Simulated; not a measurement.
# HCl: a trial structure relaxed, part 3 of 3

Where does HCl go from the start given, CoSn type (P6/mmm, No. 191)?

DFT PBE, scalar-relativistic, plane waves, PAW. Earlier steps stand in the parts before.

**5. Relaxing cell and atoms (candidate A)**

The input, input.yaml:

```yaml
crystal:
  lattice:
    - [5.4070494858, 0.0, 0.0]
    - [-2.7035247429, 4.6826422142, 0.0]
    - [0.0, 0.0, 2.8699422097]
  atoms:
    - { symbol: H, position: [0.5, 0.0, 0.0] }
    - { symbol: H, position: [0.5, 0.5, 0.0] }
    - { symbol: H, position: [0.0, 0.5, 0.0] }
    - { symbol: Cl, position: [0.0, 0.0, 0.0] }
    - { symbol: Cl, position: [0.3333333333, 0.6666666667, 0.5] }
    - { symbol: Cl, position: [0.6666666667, 0.3333333333, 0.5] }
basis:
  ecutwfc: 420
kpoints:
  mp_grid: { grid: [12, 12, 14] }
hamiltonian:
  xc: pbe
scf:
  occupations: { method: gaussian, width: 0.1 }
output:
  forces: true
  stress: true
  eigenvalues: true
  write_density: true
  write_potential: true
  elf: true
  volumetric_format: npy
relax:
  adjacent_minimum: "off"
  f_tol: 0.01
  max_steps: 80
  cell: { stress_tol: 0.05 }
```

Started as:

```console
dft run input.yaml --threads 1 --pin off --max-ram 2560MiB --backend cpu --events-out ev --progress --plain --runs-dir out
```

What it wrote:

```text
Warning: RAYON_NUM_THREADS=1 ignored (pool sized by the plan → 1); use --threads N
Engine: dft, aarch64-unknown-linux-gnu
Pseudopotentials: kind: paw
Pseudopotential: H, paw, valence charge 1, recommended cutoff 420 eV (normal), H.paw
Pseudopotential: Cl, paw, valence charge 7, recommended cutoff 420 eV (normal), Cl.paw
Functional definition: PBE
  parameter kappa = 0.804
  parameter beta = 0.06672455060314922
  exchange = pbe_x(kappa = kappa, mu = beta*pi^2/3)
  correlation = pbe_c(beta = beta)
Crystal: 6 atoms, lattice volume = 72.665 Å³
Basis set: ecut = 420 eV, 1419 PW (Γ), exchange–correlation on 80×80×40 points (8 copies of the dense FFT grid, shifted against one another)
Bands: 18, of which v1, the nominal top of the filled ones, is band 12 counted from 1 (11 counted from 0)
Symmetry: 24 space group operations
Space group: P6/mmm (ITA 191), of the structure as read, at distance tolerance 4.2e-5 Å
k-points: 152 of 2016
Non-local potential: H, projectors of the file, l = 0: 2, l = 1: 1
Non-local potential: Cl, projectors of the file, l = 0: 2, l = 1: 2, l = 2: 2
PAW form: soft (Blöchl's): semilocal exchange-correlation on the pseudo side does not see the compensation charge
PAW one-centre angular grid: H, 110 points (default); XC on 64 Gauss nodes
PAW one-centre angular grid: Cl, 110 points (default); XC on 64 Gauss nodes
Initial density: superposition of atomic densities (neutral atoms: chi_scale 0, normalization atom), corrected by the library's trained network
Initial wavefunctions: pseudopotential atomic-orbital guess
Functional: x = pbe(κ = 0.804, μ = 0.2195149727645171), c = pbe(β = 0.06672455060314922)
SCF iter   1: F=—  HF=-3281.748560 eV  |F-HF|=—  |Δ(HF+E_count)|=         —  Δρ=6.47e-3  dr2=6.10e-2  ethr=1.77e-3  ⟨swp⟩=5.9  Hψ=14519  notcnv=0
preconditioner: auto → none  [metal: Δε(μ)=0.003 eV  Ē_g=11.750 eV  σ=0.100 eV  W_gap=0.02  n_scr=8 (ndim 8)  ℏωp=21.3 eV  f_vac=0.000  D(μ)=1.97/eV (n_scr^D=8)  sad-step TF]
SCF iter   2: F=—  HF=-3281.746722 eV  |F-HF|=—  |Δ(HF+E_count)|=   1.84e-3  Δρ=4.21e-3  dr2=3.52e-2  ethr=2.54e-4  ⟨swp⟩=1.0  Hψ=3952  notcnv=0  defer=1
SCF iter   3: F=—  HF=-3281.741374 eV  |F-HF|=—  |Δ(HF+E_count)|=   5.35e-3  Δρ=7.62e-4  dr2=1.11e-3  ethr=1.46e-4  ⟨swp⟩=1.0  Hψ=2480  notcnv=0  defer=1
SCF iter   4: F=—  HF=-3281.741225 eV  |F-HF|=—  |Δ(HF+E_count)|=   1.49e-4  Δρ=1.46e-4  dr2=1.56e-5  ethr=4.64e-6  ⟨swp⟩=1.8  Hψ=2832  notcnv=0  defer=1
SCF iter   5: F=—  HF=-3281.741199 eV  |F-HF|=—  |Δ(HF+E_count)|=   2.60e-5  Δρ=3.51e-5  dr2=6.74e-7  ethr=6.48e-8  ⟨swp⟩=2.0  Hψ=3967  notcnv=0  defer=1
SCF iter   6: F=-3281.741199 eV  HF=-3281.741199 eV  |F-HF|=1.27e-9  |Δ(HF+E_count)|=   5.10e-8  Δρ=5.51e-6  dr2=1.51e-8  ethr=4.17e-10  ⟨swp⟩=11.6  Hψ=19743  notcnv=0
SCF 1 converged in 6 iterations: F = -3281.741199 eV  dr2 = 1.51e-8
relax step   1: F+E_penalty+E_count = -3281.74119909 eV  Δ(F+E_penalty+E_count) = +0.000e0 eV  max|allowed force component| = 3.701e-17 eV/Å  Δτ_max = 0.0000 Å  P = -0.356 GPa  Ω = 72.665 Å³  (6 SCF iters, dr2 threshold 1.00e-7 eV, accepted)
Crystal: 6 atoms, lattice volume = 72.575 Å³
Initial density: handed on by an earlier stage of this run
Initial wavefunctions: those handed on with the density
iter 1 solved again at ethr=1.82e-5 eV; its pass at ethr=3.10e-3 eV (dr2=4.38e-3 eV) is discarded
SCF iter   1: F=—  HF=-3281.742304 eV  |F-HF|=—  |Δ(HF+E_count)|=         —  Δρ=2.55e-3  dr2=4.11e-3  ethr=1.82e-5  ⟨swp⟩=1.5  Hψ=16358  notcnv=0
preconditioner: auto → none  [metal: Δε(μ)=0.012 eV  Ē_g=11.771 eV  σ=0.100 eV  W_gap=0.07  n_scr=8 (ndim 8)  ℏωp=21.4 eV  f_vac=0.000  D(μ)=1.70/eV (n_scr^D=6)]
SCF iter   2: F=—  HF=-3281.741459 eV  |F-HF|=—  |Δ(HF+E_count)|=   8.45e-4  Δρ=7.58e-4  dr2=2.90e-4  ethr=1.71e-5  ⟨swp⟩=1.0  Hψ=2736  notcnv=0
SCF iter   3: F=—  HF=-3281.741401 eV  |F-HF|=—  |Δ(HF+E_count)|=   5.85e-5  Δρ=3.03e-4  dr2=4.82e-5  ethr=1.21e-6  ⟨swp⟩=1.0  Hψ=2746  notcnv=0
iter 4 did not close the SCF: its close was put off for the readings that it lacked (scf_convergence_deferred on its scf_iter line)
SCF iter   4: F=-3281.741400 eV  HF=-3281.741400 eV  |F-HF|=2.38e-7  |Δ(HF+E_count)|=   7.32e-7  Δρ=3.41e-5  dr2=4.38e-7  ethr=2.01e-7  ⟨swp⟩=2.3  Hψ=3941  notcnv=0
iter 5 did not close the SCF: its close was put off for the readings that it lacked (scf_convergence_deferred on its scf_iter line)
SCF iter   5: F=-3281.741400 eV  HF=-3281.741400 eV  |F-HF|=4.33e-8  |Δ(HF+E_count)|=   3.20e-7  Δρ=9.57e-6  dr2=8.02e-8  ethr=1.82e-9  ⟨swp⟩=2.6  Hψ=4731  notcnv=0
SCF iter   6: F=-3281.741400 eV  HF=-3281.741400 eV  |F-HF|=1.33e-9  |Δ(HF+E_count)|=  8.02e-10  Δρ=1.33e-6  dr2=2.12e-9  ethr=3.34e-10  ⟨swp⟩=5.3  Hψ=14947  notcnv=0
the search or the solves at the SCF's close seem to have found levels that the self-consistency loop had missed (the run counts 1). By its estimate they hold under 1e-12 electrons; where the run keeps them, the occupations were computed again with them
SCF 2 converged in 6 iterations: F = -3281.741400 eV  dr2 = 2.12e-9
relax step   2: F+E_penalty+E_count = -3281.74140017 eV  Δ(F+E_penalty+E_count) = -2.011e-4 eV  max|allowed force component| = 7.401e-17 eV/Å  Δτ_max = 0.0000 Å  P = +0.071 GPa  Ω = 72.575 Å³  energy of the carried Pulay correction = +5.464e-5 eV  (6 SCF iters, dr2 threshold 6.00e-7 eV, accepted)
Crystal: 6 atoms, lattice volume = 72.418 Å³
iter 1 solved again at ethr=3.10e-6 eV; its pass at ethr=3.10e-3 eV (dr2=7.43e-4 eV) is discarded
SCF iter   1: F=—  HF=-3281.746205 eV  |F-HF|=—  |Δ(HF+E_count)|=         —  Δρ=1.17e-3  dr2=7.81e-4  ethr=3.10e-6  ⟨swp⟩=1.6  Hψ=16318  notcnv=0
preconditioner: auto → none  [metal: Δε(μ)=0.039 eV  Ē_g=11.776 eV  σ=0.100 eV  W_gap=0.22  n_scr=8 (ndim 8)  ℏωp=21.4 eV  f_vac=0.000  D(μ)=1.33/eV (n_scr^D=6)]
SCF iter   2: F=—  HF=-3281.746030 eV  |F-HF|=—  |Δ(HF+E_count)|=   1.75e-4  Δρ=4.01e-4  dr2=8.49e-5  ethr=3.10e-6  ⟨swp⟩=1.0  Hψ=2737  notcnv=0
SCF iter   3: F=—  HF=-3281.745990 eV  |F-HF|=—  |Δ(HF+E_count)|=   4.01e-5  Δρ=1.31e-4  dr2=9.24e-6  ethr=3.54e-7  ⟨swp⟩=1.1  Hψ=2829  notcnv=0
iter 4 did not close the SCF: its close was put off for the readings that it lacked (scf_convergence_deferred on its scf_iter line)
SCF iter   4: F=-3281.745990 eV  HF=-3281.745990 eV  |F-HF|=5.39e-8  |Δ(HF+E_count)|=   2.50e-7  Δρ=1.62e-5  dr2=9.91e-8  ethr=3.85e-8  ⟨swp⟩=1.8  Hψ=3539  notcnv=0
iter 5 did not close the SCF: its close was put off for the readings that it lacked (scf_convergence_deferred on its scf_iter line)
SCF iter   5: F=-3281.745990 eV  HF=-3281.745990 eV  |F-HF|=4.83e-9  |Δ(HF+E_count)|=   6.00e-8  Δρ=3.31e-6  dr2=8.88e-9  ethr=4.13e-10  ⟨swp⟩=2.3  Hψ=4320  notcnv=0
SCF iter   6: F=-3281.745990 eV  HF=-3281.745990 eV  |F-HF|=1.77e-11  |Δ(HF+E_count)|=  4.31e-10  Δρ=4.25e-7  dr2=8.87e-11  ethr=3.70e-11  ⟨swp⟩=4.1  Hψ=13397  notcnv=0
SCF 3 converged in 6 iterations: F = -3281.745990 eV  dr2 = 8.87e-11
relax step   3: F+E_penalty+E_count = -3281.74599013 eV  Δ(F+E_penalty+E_count) = -4.590e-3 eV  max|allowed force component| = 9.252e-18 eV/Å  Δτ_max = 0.0000 Å  P = -0.006 GPa  Ω = 72.418 Å³  energy of the carried Pulay correction = +9.807e-5 eV  (6 SCF iters, dr2 threshold 6.00e-7 eV, accepted)
Initial wavefunctions: pseudopotential atomic-orbital guess (no wavefunctions were taken with the density)
iter 1 solved again at ethr=1.16e-6 eV; its pass at ethr=3.10e-3 eV (dr2=2.79e-4 eV) is discarded
SCF iter   1: F=—  HF=-3281.745933 eV  |F-HF|=—  |Δ(HF+E_count)|=         —  Δρ=1.71e-5  dr2=1.76e-8  ethr=1.16e-6  ⟨swp⟩=2.8  Hψ=20136  notcnv=0
eigensolver tolerance schedule: the retry pair's looser diagonalisation over-reported the residual by 15862.27 of it (diagonalisation noise at an unbounded share of the residual, at the tolerance the schedule requests for it); recorded, not acted on — ethr = c·dr2/N_el stays at c = 1.0e-1
preconditioner: auto → none  [metal: Δε(μ)=0.038 eV  Ē_g=11.773 eV  σ=0.100 eV  W_gap=0.21  n_scr=8 (ndim 8)  ℏωp=21.4 eV  f_vac=0.000  D(μ)=1.38/eV (n_scr^D=6)]
SCF iter   2: F=—  HF=-3281.745905 eV  |F-HF|=—  |Δ(HF+E_count)|=   2.73e-5  Δρ=8.69e-6  dr2=4.04e-9  ethr=7.34e-11  ⟨swp⟩=2.7  Hψ=5364  notcnv=0
SCF iter   3: F=—  HF=-3281.745906 eV  |F-HF|=—  |Δ(HF+E_count)|=   3.08e-7  Δρ=1.72e-6  dr2=3.30e-10  ethr=1.68e-11  ⟨swp⟩=2.0  Hψ=4482  notcnv=0
iter 4 did not close the SCF: its close was put off for the readings that it lacked (scf_convergence_deferred on its scf_iter line)
SCF iter   4: F=-3281.745906 eV  HF=-3281.745906 eV  |F-HF|=1.50e-11  |Δ(HF+E_count)|=   1.04e-8  Δρ=2.77e-7  dr2=3.32e-11  ethr=1.38e-12  ⟨swp⟩=2.1  Hψ=4209  notcnv=0
iter 5 did not close the SCF: its close was put off for the readings that it lacked (scf_convergence_deferred on its scf_iter line)
SCF iter   5: F=-3281.745906 eV  HF=-3281.745906 eV  |F-HF|=3.64e-12  |Δ(HF+E_count)|=  2.00e-11  Δρ=7.64e-8  dr2=1.98e-12  ethr=1.00e-12  ⟨swp⟩=1.0  Hψ=2736  notcnv=0
iter 6 did not close the SCF: its close was put off for the readings that it lacked (scf_convergence_deferred on its scf_iter line)
SCF iter   6: F=-3281.745906 eV  HF=-3281.745906 eV  |F-HF|=1.82e-12  |Δ(HF+E_count)|=  3.64e-12  Δρ=3.29e-8  dr2=3.16e-13  ethr=1.00e-12  ⟨swp⟩=1.0  Hψ=2736  notcnv=0
iter 7 did not close the SCF: its close was put off for the readings that it lacked (scf_convergence_deferred on its scf_iter line)
SCF iter   7: F=-3281.745906 eV  HF=-3281.745906 eV  |F-HF|=9.09e-13  |Δ(HF+E_count)|=  1.36e-12  Δρ=9.19e-9  dr2=2.75e-14  ethr=1.00e-12  ⟨swp⟩=1.0  Hψ=2736  notcnv=0
SCF iter   8: F=-3281.745906 eV  HF=-3281.745906 eV  |F-HF|=4.55e-13  |Δ(HF+E_count)|=  4.55e-13  Δρ=3.63e-9  dr2=5.00e-15  ethr=1.00e-12  ⟨swp⟩=3.0  Hψ=8745  notcnv=0
SCF 4 converged in 8 iterations: F = -3281.745906 eV  dr2 = 5.00e-15
relax step   4: F+E_penalty+E_count = -3281.74590566 eV  Δ(F+E_penalty+E_count) = +8.447e-5 eV  max|allowed force component| = 3.287e-31 eV/Å  Δτ_max = 0.0000 Å  P = -0.007 GPa  Ω = 72.418 Å³  stress off target by 3.44e-2 GPa  SCF on the basis re-selected at this cell (its energy is not comparable with the rows above)  (8 SCF iters)
basis re-selected at this cell: Δ(F+E_penalty+E_count) = +8.447e-5 eV, ΔP = -0.001 GPa vs the last step (what re-selecting the basis moved, of the pressure what is left beyond the Pulay correction that the steps carried, after the strain that the cell walked since its last selection, with what the two solves' SCF thresholds leave and, on support functions, any second-order correction that the steps lacked; it is no measure of the basis error at this ecutwfc). This SCF's stress stands 3.44e-2 GPa from its target on what of the cell is left free (relax.cell.stress_tol is 5.00e-2 GPa) and its largest allowed force component is 3.29e-31 eV/Å (relax.f_tol is 1.00e-2 eV/Å): within both
SCF converged after 8 iterations
Free energy (F): -3281.745906 eV
Harris-Foulkes:  -3281.745906 eV  (|F-HF|=4.55e-13)
Internal energy: -3281.739006 eV  (E = F + TS)
E sigma→0 (E₀):  -3281.742456 eV
Entropy (-TS):   -0.006899 eV (-1.150 meV/atom)
Fermi energy:    3.919803 eV
--- Per-component energies (eV) ---
  E_band       = -46.819038
  E_kinetic    = 511.454432
  E_local      = -584.477076  (includes V_loc(G=0)·N_el)
  E_nonlocal   = 89.025633
  E_hartree    = 160.806895
  E_xc         = -342.842242
  E_vxc        = -394.121500  (∫ρ·V_xc dr)
  E_paw        = -1977.542928  (= ΣΔE_a)
  E_vpaw       = 9.687458  (= ΣTr[D̂ρ^β])
  E_aug_tail   = -0.001774  (compensation charges beyond the density's cutoff)
  E_ewald      = -1138.161945
  E_smearing   = -0.006899  (= −TS)
  E_closure    = -0.000000  (closes the sum)
  Σ components = -3281.745906   (vs F -3281.745906, Δ=0.00e0)
--- Forces (eV/Å), atoms counted from 1 ---
  atom   1  H     -0.00000000     0.00000000     0.00000000
  atom   2  H      0.00000000     0.00000000     0.00000000
  atom   3  H     -0.00000000     0.00000000     0.00000000
  atom   4  Cl     0.00000000     0.00000000     0.00000000
  atom   5  Cl     0.00000000     0.00000000     0.00000000
  atom   6  Cl     0.00000000     0.00000000     0.00000000
  max |Σ_I F_I| component: 3.94e-31 eV/Å
--- Stress (GPa, compression-positive) ---
        0.007029       0.000000       0.000000
        0.000000       0.007029       0.000000
        0.000000       0.000000      -0.034364
  P = ⅓ Tr σ = -0.0068 GPa (-0.068 kbar)
--- Band table (eV; the first three rows and the last of 152) ---
  k-point 0: bands = ["-12.5222", "-11.0864", "-10.0219", "-2.4154", "-2.4154", "0.2691", "0.2691", "3.1216", "3.1216", "3.1731", "3.8417", "4.2965", "5.0045", "7.9904", "7.9904", "12.6314", "14.2320", "14.7285"]
  k-point 1: bands = ["-12.4603", "-11.0378", "-9.9791", "-2.3364", "-2.3364", "0.3299", "0.3299", "2.2426", "3.1364", "3.1364", "3.5092", "4.5994", "5.1569", "7.7756", "7.7756", "12.9310", "14.7075", "14.7126"]
  k-point 2: bands = ["-12.2790", "-10.8973", "-9.8569", "-2.1007", "-2.1007", "0.5093", "0.5093", "0.8586", "2.6756", "3.1726", "3.1726", "3.8312", "6.0867", "7.1607", "7.1607", "13.6726", "14.6376", "14.6376"]
  k-point 151: bands = ["-10.3578", "-10.3578", "-9.0708", "-2.9068", "-2.9068", "-0.5862", "1.1969", "1.4898", "1.4898", "2.5849", "2.7503", "2.7503", "2.9242", "6.1870", "6.1870", "13.6264", "13.6264", "14.1968"]
--- Relaxed structure (3 steps of the walk, 3 accepted, 1 SCFs on fresh bases) ---
  F+E_penalty+E_count = -3281.74590566 eV   max|allowed force component| = 3.287e-31 eV/Å   (the final SCF, on the basis selected at the relaxed cell)
  cell:  # Å, volume = 72.4183 Å³
    - [5.423401531810863, 0.0, 0.0]
    - [-2.7117007659054315, 4.696803501471646, 0.0]
    - [0.0, 0.0, 2.842983467861503]
  atoms:
    - { symbol: H, position: [0.5, 5.426760041155531e-36, 0.0] }
    - { symbol: H, position: [0.5, 0.49999999999999994, 0.0] }
    - { symbol: H, position: [-2.7755575615628914e-17, 0.49999999999999994, 0.0] }
    - { symbol: Cl, position: [3.604803489344623e-35, 2.856189495345016e-35, 0.0] }
    - { symbol: Cl, position: [0.3333333333333333, 0.6666666666666667, 0.49999999999999994] }
    - { symbol: Cl, position: [0.6666666666666667, 0.33333333333333337, 0.49999999999999994] }
```

Run time: 80 s. Hardware: 1 thread of Arm Neoverse N1, shared host; peak memory 0.44 GiB.

Relaxation path:

| step | energy from step 1 (eV/cell) | largest force component (eV/Å) | pressure (GPa) | volume (Å³) |
| --- | --- | --- | --- | --- |
| 1 | 0.0000 | 0.0000 | -0.36 | 72.66 |
| 2 | -0.0002 | 0.0000 | 0.07 | 72.58 |
| 3 | -0.0048 | 0.0000 | -0.01 | 72.42 |
| 4 | -0.0047 | 0.0000 | -0.01 | 72.42 |

Step 1 is the start. Step 4 repeats the geometry before it on a plane-wave basis chosen anew for that cell, so its energy need not be comparable with the rows above.

|  | before | after | change |
| --- | --- | --- | --- |
| a (Å) | 5.407 | 5.423 | +0.3 % |
| b (Å) | 5.407 | 5.423 | +0.3 % |
| c (Å) | 2.870 | 2.843 | -0.9 % |
| volume (Å³/atom) | 12.11 | 12.07 | -0.3 % |
| shortest distance (Å) | 2.120 | 2.115 | -0.3 % |
| space group (0.01 Å) | P6/mmm | P6/mmm | same |

Forces and stress were held to the start's 24 operations: a distortion of lower symmetry was not tested.

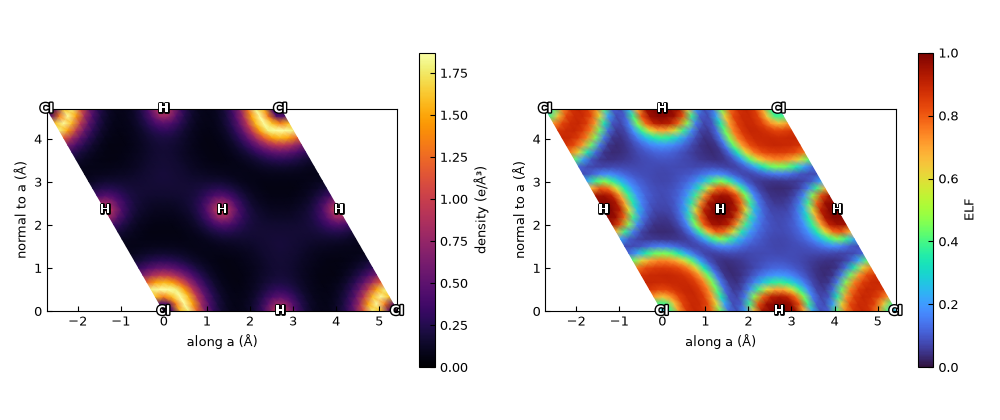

Density (left) and ELF (right) in a lattice plane of the grid's cell (edges 5.42 and 5.42 Å, at 0.000 of the third edge), which holds H and Cl. Only atoms in the plane are labelled. Both are smooth fields of the valence electrons: close to the nuclei they are not physical.

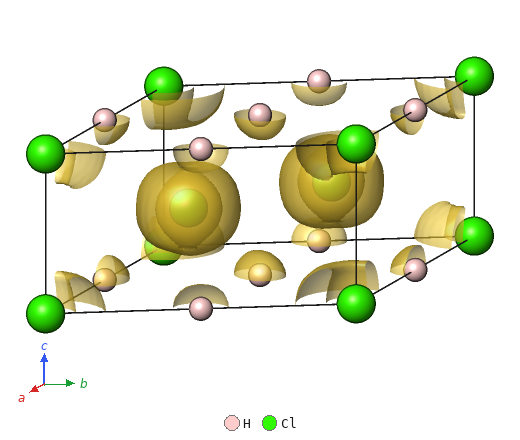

Surface of ELF = 0.84, drawn in one cell.

Maxima of ELF outside the ion cores: 1.00 at H; 0.90 in the shell around Cl, 0.8 Å from Cl.

**6. Changed: occupations.method tetrahedron, width left out**

The input, input.yaml:

```yaml
crystal:
  lattice:
    - [5.4234015318, 0.0, 0.0]
    - [-2.7117007659, 4.6968035015, 0.0]
    - [0.0, 0.0, 2.8429834679]
  atoms:
    - { symbol: H, position: [0.5, 0.0, 0.0] }
    - { symbol: H, position: [0.5, 0.5, 0.0] }
    - { symbol: H, position: [0.0, 0.5, 0.0] }
    - { symbol: Cl, position: [0.0, 0.0, 0.0] }
    - { symbol: Cl, position: [0.3333333333, 0.6666666667, 0.5] }
    - { symbol: Cl, position: [0.6666666667, 0.3333333333, 0.5] }
basis:
  ecutwfc: 420
kpoints:
  mp_grid: { grid: [12, 12, 14] }
hamiltonian:
  xc: pbe
scf:
  occupations: { method: tetrahedron }
output:
  forces: true
  eigenvalues: true
  stress: true
```

Started as:

```console
dft run input.yaml --threads 1 --pin off --max-ram 2560MiB --backend cpu --events-out ev --progress --plain --runs-dir out
```

What it wrote, cut to the lines that bear on the results:

```text
Warning: output.forces, output.stress, relax.cell or npt_langevin: where a Kohn–Sham band that disperses or a degenerate level is filled in part under the method tetrahedron, the forces or the stress that this run publishes need not agree with its energy (scf.occupations.method in the [...]
Warning: RAYON_NUM_THREADS=1 ignored (pool sized by the plan → 1); use --threads N
[...]
[... 3 set-up lines as earlier in the session ...]
[...]
  atom   4  Cl     0.00000000    -0.00000000     0.00000000
  atom   5  Cl    -0.00000000     0.00000000    -0.00000000
  atom   6  Cl     0.00000000    -0.00000000     0.00000000
[...]
--- Stress (GPa, compression-positive) ---
        0.110549      -0.000000      -0.000000
       -0.000000       0.110549      -0.000000
       -0.000000      -0.000000      -0.479481
  P = ⅓ Tr σ = -0.0861 GPa (-0.861 kbar)
--- Band table (eV; the first three rows and the last of 152) ---
  k-point 0: bands = ["-12.5039", "-11.0625", "-10.0866", "-2.3916", "-2.3916", "0.2592", "0.2592", "3.1048", "3.1048", "3.1935", "3.8661", "4.3218", "4.9205", "8.0175", "8.0175", "12.6348", "14.2569", "14.7292"]
[...]
```

Wall time 17 s (1 thread of Arm Neoverse N1, shared host); peak memory 0.41 GiB.

| run | ending | energy change | pressure (GPa) | gap (eV) | force (eV/Å) | cycles | time |
| --- | --- | --- | --- | --- | --- | --- | --- |
| step 5 | converged | 0 | 0.0 | 0.00 | 0.00 | - | 80 s |
| variant | converged | -0.6 meV/atom (σ→0) | -0.1 | 0.00 | 0.00 | 7 | 17 s |

Changing the smearing moves the energy by -0.6 meV/atom (σ→0 values).

**7. Ranking**

What follows sums up all 3 parts.

Formation energies count from the elements, computed with the same settings in runs not shown here.

Rows marked E are candidates relaxed earlier by the same steps.

```
candidate                        start  space group at the end  atoms  volume (Å³/atom)  energy above the lowest (meV/atom)  gap on the mesh (eV)  formation energy (eV/atom)
       E2      MnP type (Pnma, No. 62)                    Pnma      8             27.66                                 0.0                  5.82                      -0.535
        A  CoSn type (P6/mmm, No. 191)                  P6/mmm      6             12.07                              1236.3                  0.00                      +0.701
       E1     FeO type (R-3m, No. 166)                   Fm-3m      2             11.69                              1266.6                  0.00                      +0.731
```

What this shows: E2 (Pnma) is lowest, 1236 meV/atom under A. The ranking holds among these candidates alone. With -0.54 eV/atom the lowest lies under the elements, which doesn't yet make it stable against other compounds of them. The final runs have no spin polarisation, so no magnetic state was tried and one may lie lower.
